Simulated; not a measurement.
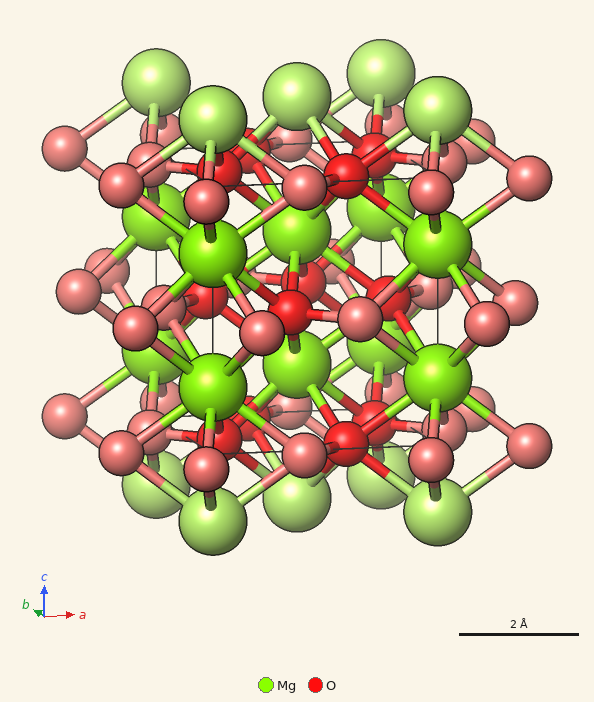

**Figure 1.** The structure as given in the input (ball-and-stick view of the cell 2 times as large as that of the calculation, set on its symmetry axes, seen slightly off an axis; neighbours outside the cell are drawn fainter).

MgO2: single-point calculation

MgO2 (I4/mcm, 6 atoms in the cell), computed with DFT r2SCAN, scalar-relativistic, plane waves, PAW, no spin polarisation.

The structure was built on a prototype by a generator; it need not be a known phase.

Input:
```yaml
crystal:
  lattice:
    - [-1.9639746097, 1.9639746097, 2.2984030668]
    - [1.9639746097, -1.9639746097, 2.2984030668]
    - [1.9639746097, 1.9639746097, -2.2984030668]
  atoms:
    - { symbol: Mg, position: [0.25, 0.25, 0.0] }
    - { symbol: Mg, position: [0.75, 0.75, 0.0] }
    - { symbol: O, position: [0.1241030319, 0.6241030319, 0.7482060637] }
    - { symbol: O, position: [0.6241030319, 0.8758969681, 0.5] }
    - { symbol: O, position: [0.8758969681, 0.3758969681, 0.2517939363] }
    - { symbol: O, position: [0.3758969681, 0.1241030319, 0.5] }
basis:
  ecutwfc: 500
kpoints:
  mp_grid: { grid: [8, 8, 8] }
  band_path:
    path:
      - [[0.0, 0.0, 0.0], [0.0, 0.0, 0.5], [0.25, 0.25, 0.25], [0.0, 0.5, 0.0], [0.0, 0.0, 0.0], [0.5, 0.5, -0.5], [0.43254055, 0.56745945, -0.43254055]]
      - [[-0.43254055, 0.43254055, 0.43254055], [0.0, 0.0, 0.0]]
      - [[0.0, 0.0, 0.5], [-0.36508111, 0.36508111, 0.5]]
      - [[0.5, 0.5, -0.36508111], [0.5, 0.5, -0.5]]
    npoints: 12
hamiltonian:
  xc: r2scan
scf:
  occupations: { method: gaussian, width: 0.02 }
  n_extra_bands: 6
output:
  forces: true
  stress: true
  eigenvalues: true
```

Launched with:
```bash
dft run input.yaml --threads 2 --pin off --max-ram 5120MiB --backend cpu --events-out ev --progress --plain --runs-dir out
```

The program's output:
```
scf.n_extra_bands = 6 over 22 filled bands (N_el = 44.0): the run solves 28 bands
Engine: dft, aarch64-unknown-linux-gnu
Pseudopotentials: kind: paw
Pseudopotential: Mg, paw, valence charge 10, recommended cutoff 500 eV (meta_gga), Mg.paw
Pseudopotential: O, paw, valence charge 6, recommended cutoff 500 eV (meta_gga), O.paw
Functional definition: r2SCAN
  parameter k0 = 0.174
  parameter k1 = 0.065
  parameter a1 = 4.9479
  exchange = r2scan_x(k0 = k0, k1 = k1, a1 = a1)
  correlation = r2scan_c
Crystal: 6 atoms, lattice volume = 35.462 Å³
Basis set: ecut = 500 eV, 881 PW (Γ), exchange–correlation on 108×108×108 points (64 copies of the dense FFT grid, shifted against one another)
Bands: 28, of which v1, the nominal top of the filled ones, is band 22 counted from 1 (21 counted from 0)
Symmetry: 16 space group operations
Space group: I4/mcm (ITA 140), of the structure as read, at distance tolerance 3.3e-5 Å
k-points: 59 of 512
Non-local potential: Mg, projectors of the file, l = 0: 3, l = 1: 2, l = 2: 1
Non-local potential: O, projectors of the file, l = 0: 2, l = 1: 2, l = 2: 1
PAW form: soft (Blöchl's): semilocal exchange-correlation on the pseudo side does not see the compensation charge
PAW frozen core: Mg, regenerated for the run's functional (the file was generated under x = pbe(κ = 0.804, μ = 0.2195149727645171), c = pbe(β = 0.06672455060314922))
PAW frozen core: O, regenerated for the run's functional (the file was generated under x = pbe(κ = 0.804, μ = 0.2195149727645171), c = pbe(β = 0.06672455060314922))
PAW one-centre angular grid: Mg, 302 points (default); XC on 224 Gauss nodes
PAW one-centre angular grid: O, 302 points (default); XC on 160 Gauss nodes
Initial density: superposition of atomic densities (neutral atoms: chi_scale 0, normalization atom), corrected by the library's trained network
Initial wavefunctions: pseudopotential atomic-orbital guess
Functional: x = r2scan, c = r2scan; τ floored in thin density (d = 2e-4 eV/Å³)
SCF iter   1: F=—  HF=-6121.555038 eV  |F-HF|=—  |Δ(HF+E_count)|=         —  Δρ=1.48e-2  dr2=2.56e-2  dr2_τ=5.79e-1  ethr=1.77e-3  ⟨swp⟩=6.2  Hψ=7894  notcnv=0
preconditioner: auto → none  [insulator: Δε(μ)=4.774 eV  Ē_g=21.552 eV  σ=0.020 eV  W_gap=1.00  n_scr=14 (ndim 8)  ℏωp=33.0 eV  f_vac=0.000  D(μ)=0.00/eV (n_scr^D=0)  ε∞_Penn≈3.3]
SCF iter   2: F=—  HF=-6121.904527 eV  |F-HF|=—  |Δ(HF+E_count)|=   3.49e-1  Δρ=6.97e-3  dr2=8.36e-3  dr2_τ=9.06e-4  ethr=5.81e-5  ⟨swp⟩=3.0  Hψ=3894  notcnv=0  defer=94
SCF iter   3: F=—  HF=-6121.906405 eV  |F-HF|=—  |Δ(HF+E_count)|=   1.88e-3  Δρ=3.06e-3  dr2=9.28e-4  dr2_τ=2.69e-4  ethr=1.90e-5  ⟨swp⟩=2.0  Hψ=2516  notcnv=0  defer=94
SCF iter   4: F=—  HF=-6121.906841 eV  |F-HF|=—  |Δ(HF+E_count)|=   4.36e-4  Δρ=3.99e-4  dr2=1.53e-5  dr2_τ=5.33e-6  ethr=2.11e-6  ⟨swp⟩=2.1  Hψ=2423  notcnv=0  defer=94
SCF iter   5: F=—  HF=-6121.906857 eV  |F-HF|=—  |Δ(HF+E_count)|=   1.66e-5  Δρ=6.66e-5  dr2=4.79e-7  dr2_τ=1.00e-7  ethr=3.49e-8  ⟨swp⟩=2.0  Hψ=2571  notcnv=0  defer=94
SCF iter   6: F=-6121.906858 eV  HF=-6121.906858 eV  |F-HF|=6.26e-9  |Δ(HF+E_count)|=   5.72e-7  Δρ=1.14e-5  dr2=2.54e-8  dr2_τ=4.06e-9  ethr=2.27e-10  ⟨swp⟩=9.4  Hψ=7966  notcnv=0
SCF 1 converged in 6 iterations: F = -6121.906858 eV  dr2 = 2.54e-8
  greatest PAW one-centre occupation: 1.000 electrons in one spin orbital (limit 2), on the Mg atom at site 1 (counted from 0), in its partial waves of l = 0
NSCF: frozen V_eff on 112 k-points
SCF converged after 6 iterations
Free energy (F): -6121.906858 eV
Harris-Foulkes:  -6121.906858 eV  (|F-HF|=6.26e-9)
Internal energy: -6121.906858 eV  (E = F + TS)
E sigma→0 (E₀):  -6121.906858 eV
Fermi energy:    18.111883 eV
--- Per-component energies (eV) ---
  E_band       = -416.077310
  E_kinetic    = 903.049674
  E_local      = -3104.091577  (includes V_loc(G=0)·N_el)
  E_nonlocal   = 386.114207
  E_hartree    = 1057.399144
  E_xc         = -361.488044
  E_vxc        = -520.049984  (∫ρ·V_xc dr)
  E_paw        = -1231.400656  (= ΣΔE_a)
  E_vpaw       = -227.986454  (= ΣTr[D̂ρ^β])
  E_aug_tail   = 0.004626  (compensation charges beyond the density's cutoff)
  E_vtau       = 32.085231  (kinetic-family band-sum trace: ∫τ·v_τ [+ j·A + Jᵃ·Aᵃ] dr)
  E_ewald      = -3771.314052
  E_core_change = -0.180180  (= ΣΔE_core)
  E_smearing   = -0.000000  (= −TS)
  E_closure    = -0.000000  (closes the sum)
  Σ components = -6121.906858   (vs F -6121.906858, Δ=0.00e0)
--- Forces (eV/Å), atoms counted from 1 ---
  atom   1  Mg     0.00000000     0.00000000     0.00000000
  atom   2  Mg     0.00000000    -0.00000000     0.00000000
  atom   3  O      0.00084244     0.00084244     0.00000000
  atom   4  O     -0.00084244     0.00084244     0.00000000
  atom   5  O     -0.00084244    -0.00084244     0.00000000
  atom   6  O      0.00084244    -0.00084244    -0.00000000
  max |Σ_I F_I| component: 3.69e-18 eV/Å
--- Stress (GPa, compression-positive) ---
      130.002968      -0.000000       0.000000
       -0.000000     130.002968      -0.000000
        0.000000      -0.000000     130.003631
  P = ⅓ Tr σ = 130.0032 GPa (1300.032 kbar)
--- Band table (eV; the first three rows and the last of 59) ---
  k-point 0: bands = ["-61.1516", "-61.0708", "-26.5797", "-26.2316", "-26.2316", "-26.2222", "-26.2222", "-26.1319", "-11.9368", "-8.3638", "-2.0431", "-2.0431", "6.2881", "6.2933", "7.2487", "7.7993", "7.7993", "9.8610", "10.5986", "11.5059", "11.5059", "15.0406", "22.1149", "22.1149", "25.7425", "28.7907", "30.9093", "31.5656"]
  k-point 1: bands = ["-61.1504", "-61.0719", "-26.5846", "-26.2442", "-26.2339", "-26.2202", "-26.2184", "-26.1304", "-11.7665", "-8.5469", "-2.0685", "-2.0195", "5.1016", "6.3676", "6.9692", "7.7392", "9.3587", "10.3202", "10.6171", "11.3972", "11.9628", "14.6874", "21.4124", "22.0773", "26.0249", "28.7634", "30.4098", "31.3882"]
  k-point 2: bands = ["-61.1473", "-61.0744", "-26.5963", "-26.2968", "-26.2394", "-26.2154", "-26.1864", "-26.1269", "-11.3105", "-8.9353", "-2.3936", "-2.1290", "4.7608", "6.4336", "6.5588", "7.7646", "10.5989", "10.7254", "11.1411", "11.3445", "12.8649", "13.8336", "20.5703", "21.9736", "26.7328", "28.3401", "30.0651", "31.2402"]
  k-point 58: bands = ["-61.1348", "-61.0853", "-26.6588", "-26.3350", "-26.3350", "-26.1506", "-26.1506", "-26.1130", "-10.2005", "-9.5212", "-2.7493", "-2.7493", "4.0401", "7.3888", "7.4827", "8.1738", "8.1738", "8.1942", "11.1401", "13.8776", "13.8776", "15.6536", "21.8581", "21.8581", "29.4456", "29.9833", "30.6970", "31.0708"]
```

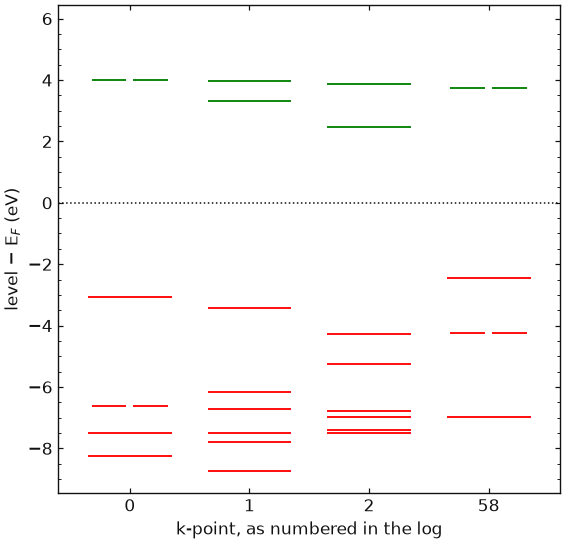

**Figure 2.** Kohn–Sham levels near the Fermi level (dotted) at the few k-points that the log prints; levels within 0.02 eV of each other stand side by side. Among these points the highest filled and lowest empty levels are 4.92 eV apart, which is the gap on the mesh.

Results in brief:

| quantity | value |
| --- | --- |
| outcome | converged |
| space group (tolerance 0.01 Å) | I4/mcm (140) |
| electrons treated | 44 |
| free energy | −6121.9069 eV |
| Fermi energy | 18.112 eV |
| gap on the k-point mesh | 4.92 eV |
| gap on the band path | 4.90 eV |
| pressure | 130.00 GPa |
| largest force (length of the vector) | 0.001 eV/Å |
| hardware | 2 threads of Arm Neoverse V1, 24 GiB of memory available, shared host |
| wall time | 6.6 s (CPU time 13 s) |
| peak memory | 0.41 GiB |

Remarks:

The cell is under a pressure of 130 GPa at this level, so it is not at its equilibrium volume.
